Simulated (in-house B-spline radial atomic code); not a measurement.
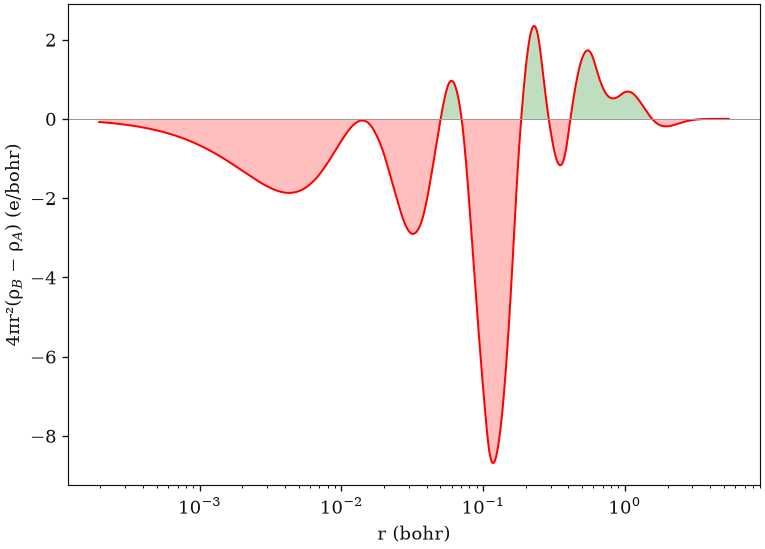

The nobelium ion No⁴⁺ was computed in two configurations: [Ne] 3s1 3p6 3d10 4s2 4p6 4d10 4f14 5s2 5p6 5d10 5f13 6s2 6p6 (open shells shared over both j by 2j + 1); [Xe] 4f14 5d10 5f13 6s1 6p6 (open shells shared over both j by 2j + 1). The calculation used an in-house B-spline radial code at this level: Dirac-Hartree-Fock, average of configuration, Fermi nucleus, basis-set limit.

The plot shows the radial density of run B less that of run A; on the logarithmic r axis, areas aren't charges.

Assign A and B and describe the change of the density.

Answer. A is [Xe] 4f14 5d10 5f13 6s1 6p6 (open shells shared over both j by 2j + 1); B is [Ne] 3s1 3p6 3d10 4s2 4p6 4d10 4f14 5s2 5p6 5d10 5f13 6s2 6p6 (open shells shared over both j by 2j + 1). B holds 0.92 electrons more than A where the difference is positive (most at r = 0.23 bohr) and 0.92 electrons fewer where it is negative (most at r = 0.12 bohr), with no net change. The energy of B less that of A is 7653 eV.

Time and hardware: of two timed runs behind this, the shorter needed 2 s of wall time and the longer 2.1 s, on one thread (processor not recorded).
